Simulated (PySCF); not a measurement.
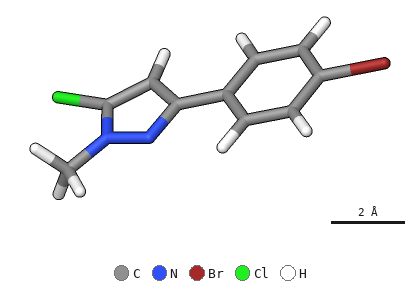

Fig. 1: The input geometry (stick view, seen at a tilt). Bond lengths as drawn: Br–C 1.91 Å, C–C 1.37 to 1.45 Å, C–Cl 1.71 Å, C–H 1.07 to 1.09 Å, C–N 1.33 to 1.43 Å and N–N 1.32 Å.

# Geometry relaxation, with input and output: C$_{10}$H$_{8}$BrClN$_{2}$

C$_{10}$H$_{8}$BrClN$_{2}$, SMILES Cn1nc(-c2ccc(Br)cc2)cc1Cl, computed with PBE0-D3(BJ)/def2-SVP geometry optimisation, gas phase (PySCF 2.14.0).

Input:
```
{"job": {"xc": "PBE0", "basis": "def2-SVP", "d3": "d3bj", "grid": 1, "kind": "geom"}, "charge": 0, "multiplicity": 1}
C      3.759814     0.967432    -0.234631
N      2.570883     0.166933    -0.248584
N      1.366906     0.700264    -0.107888
C      0.489452    -0.299313    -0.163308
C     -0.941054    -0.071642    -0.041866
C     -1.429584     1.223515     0.139182
C     -2.784945     1.457376     0.256895
C     -3.662340     0.386884     0.193400
Br    -5.534740     0.699099     0.354199
C     -3.204146    -0.907142     0.014943
C     -1.846220    -1.130909    -0.101732
C      1.165263    -1.525494    -0.349084
C      2.493264    -1.174702    -0.397472
Cl     3.895897    -2.125768    -0.599430
H      4.299949     0.863595    -1.177512
H      4.415175     0.660285     0.582439
H      3.459972     2.002783    -0.095308
H     -0.724285     2.037824     0.184878
H     -3.162023     2.459392     0.396792
H     -3.902489    -1.729087    -0.032048
H     -1.490869    -2.139543    -0.240968
H      0.759874    -2.510151    -0.434095
```

The first line tells a small driver script what to run in PySCF; the rest is the geometry in Å.

Machine: 2 CPU threads, shared host.

Launch command:
```bash
OMP_NUM_THREADS=2 python <driver script> task.json out
```

Log:
```
step   0  E = -3527.92054454  max force = 0.015018
step   1  E = -3527.92224173  max force = 0.002617
step   2  E = -3527.92224663  max force = 0.002282
step   3  E = -3527.92229430  max force = 0.000543
step   4  E = -3527.92227929  max force = 0.000803
step   5  E = -3527.92227907  max force = 0.000255
step   6  E = -3527.92228936  max force = 0.000370
optimisation converged
```

Trajectory as extended XYZ (Å, eV, eV/Å), 7 frames, from step=0 to step=6:
```
22
Properties=species:S:1:pos:R:3:forces:R:3 step=0 energy=-95999.60779
C     3.7598    0.9674   -0.2346   -0.0385  -0.0600  -0.0047
N     2.5709    0.1669   -0.2486   -0.1605  -0.1076  -0.0069
N     1.3669    0.7003   -0.1079   -0.1945   0.5207   0.0779
C     0.4894   -0.2993   -0.1633    0.5714  -0.0980  -0.0571
C    -0.9411   -0.0716   -0.0419    0.0038   0.0680   0.0140
C    -1.4296    1.2235    0.1392    0.0062  -0.1887  -0.0265
C    -2.7849    1.4574    0.2569   -0.0441   0.0171   0.0056
C    -3.6623    0.3869    0.1934   -0.7723   0.1219   0.0630
Br   -5.5347    0.6991    0.3542    0.2860  -0.0415  -0.0242
C    -3.2041   -0.9071    0.0149   -0.1004  -0.0084   0.0087
C    -1.8462   -1.1309   -0.1017    0.1106   0.2111   0.0141
C     1.1653   -1.5255   -0.3491    0.1005   0.2057   0.0196
C     2.4933   -1.1747   -0.3975    0.2029  -0.2027  -0.0288
Cl    3.8959   -2.1258   -0.5994   -0.0230  -0.0152  -0.0040
H     4.2999    0.8636   -1.1775    0.1625   0.0038  -0.2406
H     4.4152    0.6603    0.5824    0.1963  -0.0463   0.2131
H     3.4600    2.0028   -0.0953   -0.1220   0.2662   0.0384
H    -0.7243    2.0378    0.1849    0.3032   0.3831   0.0237
H    -3.1620    2.4594    0.3968   -0.1439   0.3978   0.0553
H    -3.9025   -1.7291   -0.0321   -0.2796  -0.3208  -0.0177
H    -1.4909   -2.1395   -0.2410    0.1516  -0.4601  -0.0619
H     0.7599   -2.5101   -0.4341   -0.2162  -0.6460  -0.0608
22
Properties=species:S:1:pos:R:3:forces:R:3 step=1 energy=-95999.65397
C     4.2738    0.8717   -0.4067    0.0381   0.0094  -0.0012
N     3.0915    0.0510   -0.4212    0.0438   0.0069  -0.0011
N     1.8852    0.5913   -0.2777    0.0378  -0.0294  -0.0054
C     1.0171   -0.4173   -0.3347   -0.0887   0.0361   0.0105
C    -0.4238   -0.1700   -0.2100    0.0121  -0.0327  -0.0060
C    -0.9067    1.1335   -0.0322    0.0565   0.0731   0.0062
C    -2.2676    1.3829    0.0861   -0.0398   0.0461   0.0069
C    -3.1698    0.3203    0.0266    0.1222  -0.0075  -0.0092
Br   -5.0135    0.6539    0.1839   -0.1346   0.0189   0.0109
C    -2.7139   -0.9845   -0.1488   -0.0533  -0.0265   0.0002
C    -1.3484   -1.2193   -0.2656    0.0358  -0.0878  -0.0112
C     1.6883   -1.6506   -0.5215   -0.0113  -0.1100  -0.0099
C     3.0194   -1.2957   -0.5708    0.0543   0.0080  -0.0050
Cl    4.4233   -2.2476   -0.7790   -0.0859   0.0702   0.0149
H     4.8233    0.7836   -1.3554   -0.0049   0.0037   0.0009
H     4.9417    0.5817    0.4178   -0.0042   0.0041   0.0005
H     3.9426    1.9067   -0.2666    0.0042  -0.0229  -0.0034
H    -0.1908    1.9576    0.0128   -0.0222  -0.0347  -0.0034
H    -2.6353    2.4021    0.2248    0.0204  -0.0287  -0.0054
H    -3.4250   -1.8121   -0.1943    0.0209   0.0240   0.0017
H    -1.0009   -2.2465   -0.4036   -0.0203   0.0345   0.0061
H     1.2817   -2.6548   -0.6093    0.0193   0.0452   0.0026
22
Properties=species:S:1:pos:R:3:forces:R:3 step=2 energy=-95999.65410
C     4.2757    0.8734   -0.4058   -0.0280   0.0256   0.0045
N     3.0904    0.0559   -0.4200   -0.0957  -0.1174  -0.0062
N     1.8797    0.5866   -0.2768   -0.0065   0.0792   0.0102
C     1.0136   -0.4251   -0.3349    0.0166  -0.0065  -0.0010
C    -0.4281   -0.1824   -0.2107    0.0556   0.0264  -0.0010
C    -0.9005    1.1260   -0.0340   -0.0486   0.0005   0.0021
C    -2.2599    1.3860    0.0847   -0.0318  -0.0019   0.0017
C    -3.1688    0.3285    0.0268    0.0492  -0.0098  -0.0041
Br   -5.0181    0.6714    0.1850    0.0214  -0.0020  -0.0016
C    -2.7207   -0.9798   -0.1472   -0.0538  -0.0267   0.0003
C    -1.3569   -1.2291   -0.2651    0.0124   0.0687   0.0078
C     1.6903   -1.6565   -0.5227    0.0411   0.0647   0.0045
C     3.0187   -1.2898   -0.5706    0.0769  -0.0831  -0.0149
Cl    4.4256   -2.2313   -0.7787    0.0079  -0.0161  -0.0019
H     4.8240    0.7850   -1.3551   -0.0083  -0.0022  -0.0002
H     4.9430    0.5819    0.4185   -0.0084  -0.0021   0.0006
H     3.9467    1.9083   -0.2651   -0.0002   0.0066   0.0004
H    -0.1783    1.9431    0.0091    0.0011  -0.0083  -0.0014
H    -2.6192    2.4073    0.2220    0.0023   0.0022  -0.0004
H    -3.4379   -1.8010   -0.1909   -0.0041  -0.0018   0.0003
H    -1.0180   -2.2581   -0.4016   -0.0020   0.0035   0.0011
H     1.2908   -2.6620   -0.6123    0.0028   0.0007  -0.0009
22
Properties=species:S:1:pos:R:3:forces:R:3 step=3 energy=-95999.65540
C     4.2756    0.8701   -0.4060    0.0074  -0.0049  -0.0015
N     3.0928    0.0493   -0.4209   -0.0155   0.0150   0.0034
N     1.8854    0.5873   -0.2771   -0.0080   0.0096   0.0023
C     1.0157   -0.4209   -0.3346    0.0213  -0.0226  -0.0034
C    -0.4255   -0.1750   -0.2101    0.0044   0.0087   0.0006
C    -0.9033    1.1316   -0.0333   -0.0118  -0.0076  -0.0015
C    -2.2638    1.3870    0.0849   -0.0127  -0.0148  -0.0009
C    -3.1690    0.3266    0.0266    0.0081   0.0015  -0.0003
Br   -5.0197    0.6662    0.1845    0.0279  -0.0053  -0.0024
C    -2.7187   -0.9808   -0.1473   -0.0089   0.0152   0.0021
C    -1.3533   -1.2226   -0.2645    0.0032   0.0164   0.0026
C     1.6898   -1.6542   -0.5225   -0.0080   0.0038   0.0008
C     3.0205   -1.2965   -0.5715   -0.0057  -0.0040  -0.0003
Cl    4.4234   -2.2431   -0.7800   -0.0010  -0.0014   0.0005
H     4.8242    0.7834   -1.3552   -0.0005  -0.0008  -0.0012
H     4.9432    0.5802    0.4185   -0.0006  -0.0010   0.0009
H     3.9436    1.9040   -0.2652   -0.0014   0.0024   0.0001
H    -0.1840    1.9509    0.0100    0.0069   0.0060  -0.0001
H    -2.6262    2.4071    0.2221   -0.0001   0.0058   0.0002
H    -3.4329   -1.8044   -0.1914   -0.0022  -0.0029   0.0001
H    -1.0113   -2.2504   -0.4009    0.0022  -0.0079  -0.0004
H     1.2861   -2.6577   -0.6117   -0.0050  -0.0112  -0.0016
22
Properties=species:S:1:pos:R:3:forces:R:3 step=4 energy=-95999.65499
C     4.2740    0.8679   -0.4054    0.0058  -0.0029  -0.0010
N     3.0907    0.0477   -0.4207    0.0131  -0.0028  -0.0010
N     1.8836    0.5859   -0.2769    0.0138  -0.0272  -0.0025
C     1.0157   -0.4235   -0.3351   -0.0413   0.0253   0.0052
C    -0.4244   -0.1738   -0.2103   -0.0184  -0.0176  -0.0013
C    -0.9014    1.1331   -0.0343    0.0109   0.0089  -0.0009
C    -2.2616    1.3894    0.0841    0.0068  -0.0056  -0.0012
C    -3.1665    0.3292    0.0268   -0.0036   0.0051   0.0007
Br   -5.0149    0.6707    0.1851   -0.0174   0.0006   0.0011
C    -2.7182   -0.9785   -0.1463    0.0035   0.0071   0.0006
C    -1.3530   -1.2204   -0.2636    0.0004  -0.0151  -0.0006
C     1.6879   -1.6575   -0.5236    0.0038   0.0261   0.0033
C     3.0182   -1.2983   -0.5719    0.0189  -0.0050  -0.0025
Cl    4.4216   -2.2445   -0.7804   -0.0004  -0.0001   0.0004
H     4.8225    0.7812   -1.3547    0.0000  -0.0002  -0.0001
H     4.9412    0.5773    0.4192    0.0000   0.0001  -0.0001
H     3.9424    1.9020   -0.2643    0.0003  -0.0015  -0.0005
H    -0.1814    1.9522    0.0082   -0.0001  -0.0014  -0.0005
H    -2.6237    2.4098    0.2208    0.0017  -0.0017  -0.0007
H    -3.4330   -1.8018   -0.1896    0.0014   0.0030   0.0005
H    -1.0114   -2.2487   -0.3994   -0.0001   0.0005   0.0006
H     1.2839   -2.6612   -0.6135    0.0008   0.0045   0.0002
22
Properties=species:S:1:pos:R:3:forces:R:3 step=5 energy=-95999.65498
C     4.2744    0.8699   -0.4059    0.0060  -0.0037  -0.0012
N     3.0916    0.0491   -0.4208   -0.0003   0.0026   0.0009
N     1.8842    0.5868   -0.2770    0.0029  -0.0068  -0.0001
C     1.0158   -0.4222   -0.3347   -0.0099   0.0018   0.0014
C    -0.4249   -0.1748   -0.2102   -0.0063  -0.0036  -0.0002
C    -0.9025    1.1319   -0.0334    0.0003   0.0014  -0.0013
C    -2.2629    1.3875    0.0848   -0.0024  -0.0068  -0.0007
C    -3.1677    0.3272    0.0266   -0.0024   0.0038   0.0006
Br   -5.0175    0.6674    0.1845    0.0079  -0.0027  -0.0009
C    -2.7183   -0.9802   -0.1472   -0.0042   0.0069   0.0009
C    -1.3529   -1.2220   -0.2644    0.0017   0.0002   0.0009
C     1.6892   -1.6557   -0.5227   -0.0019   0.0131   0.0015
C     3.0196   -1.2968   -0.5715    0.0074  -0.0027  -0.0011
Cl    4.4230   -2.2429   -0.7799   -0.0002  -0.0012   0.0004
H     4.8230    0.7832   -1.3551   -0.0004  -0.0005  -0.0007
H     4.9420    0.5800    0.4187   -0.0004  -0.0005   0.0005
H     3.9424    1.9039   -0.2650   -0.0005   0.0003  -0.0002
H    -0.1830    1.9511    0.0098    0.0029   0.0016  -0.0004
H    -2.6253    2.4077    0.2219    0.0010   0.0019  -0.0003
H    -3.4327   -1.8037   -0.1912   -0.0002   0.0001   0.0003
H    -1.0110   -2.2499   -0.4007    0.0008  -0.0029   0.0002
H     1.2856   -2.6594   -0.6120   -0.0017  -0.0023  -0.0008
22
Properties=species:S:1:pos:R:3:forces:R:3 step=6 energy=-95999.65526
C     4.2750    0.8701   -0.4059    0.0064  -0.0042  -0.0013
N     3.0922    0.0493   -0.4208   -0.0078   0.0073   0.0020
N     1.8848    0.5871   -0.2770   -0.0029   0.0030   0.0013
C     1.0157   -0.4216   -0.3347    0.0062  -0.0108  -0.0011
C    -0.4252   -0.1750   -0.2102   -0.0004   0.0030   0.0002
C    -0.9029    1.1317   -0.0334   -0.0060  -0.0032  -0.0014
C    -2.2633    1.3872    0.0848   -0.0076  -0.0096  -0.0006
C    -3.1684    0.3268    0.0266    0.0016   0.0027   0.0002
Br   -5.0186    0.6667    0.1845    0.0191  -0.0042  -0.0017
C    -2.7185   -0.9805   -0.1473   -0.0071   0.0097   0.0014
C    -1.3531   -1.2224   -0.2645    0.0023   0.0084   0.0018
C     1.6895   -1.6549   -0.5226   -0.0048   0.0078   0.0011
C     3.0200   -1.2966   -0.5715    0.0011  -0.0029  -0.0006
Cl    4.4233   -2.2429   -0.7800   -0.0004  -0.0015   0.0004
H     4.8236    0.7834   -1.3552   -0.0005  -0.0007  -0.0010
H     4.9425    0.5802    0.4186   -0.0005  -0.0008   0.0007
H     3.9430    1.9041   -0.2651   -0.0010   0.0014  -0.0001
H    -0.1835    1.9509    0.0099    0.0050   0.0038  -0.0003
H    -2.6257    2.4073    0.2220    0.0005   0.0039   0.0000
H    -3.4328   -1.8041   -0.1913   -0.0012  -0.0014   0.0002
H    -1.0112   -2.2502   -0.4008    0.0014  -0.0052  -0.0001
H     1.2859   -2.6586   -0.6118   -0.0033  -0.0066  -0.0012
```

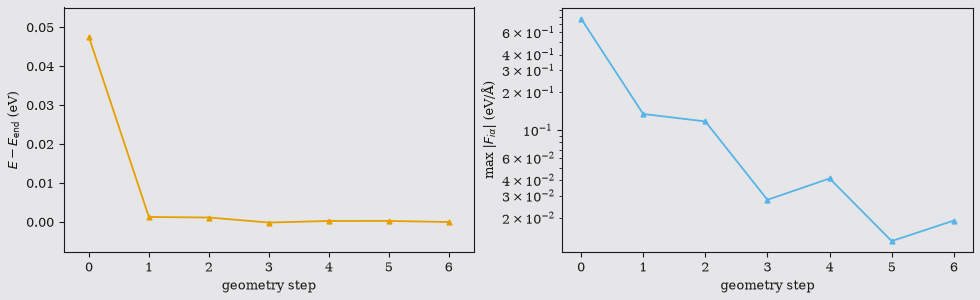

Fig. 2: Progress of the relaxation, step by step (steps are counted from 0).

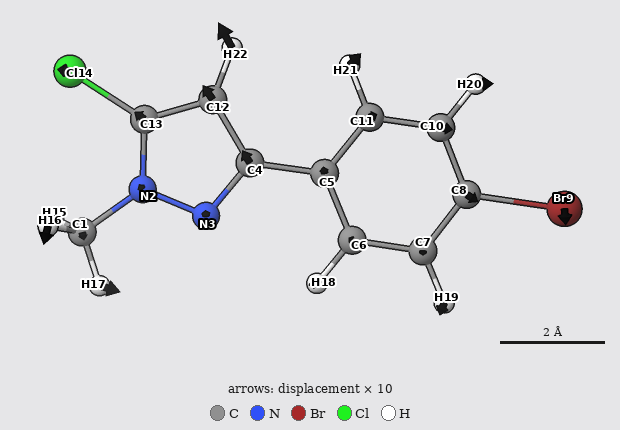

Fig. 3: The starting structure with the displacements as black arrows, magnified 10 times (ball-and-stick view, seen at a tilt). The two geometries are laid on each other by the best rigid fit. After 6 geometry steps the energy has fallen by 0.047 eV. The largest force component goes from 0.77 to 0.019 eV/Å. H22 moves most after the best rigid fit: 0.057 Å. Largest moves by element: H 0.057 Å, C 0.035 Å, Br 0.033 Å, Cl 0.028 Å, N 0.012 Å. Distances before and after: C8–Br9 1.905 → 1.888 Å, C12–H22 1.068 → 1.085 Å, C4–C5 1.454 → 1.467 Å, C10–H20 1.080 → 1.091 Å. (Atoms are counted from 1 in the order of the input.)

Key numbers:

- outcome: converged
- total energy: −3527.922289 hartree
- dipole moment: 3.36 D
- point group: Cs
- wall time: 1.7 min (CPU time 3.1 min)
- peak memory: 1.7 GiB

Hardware used: 2 threads of Arm Neoverse V2. The machine was shared with other jobs.
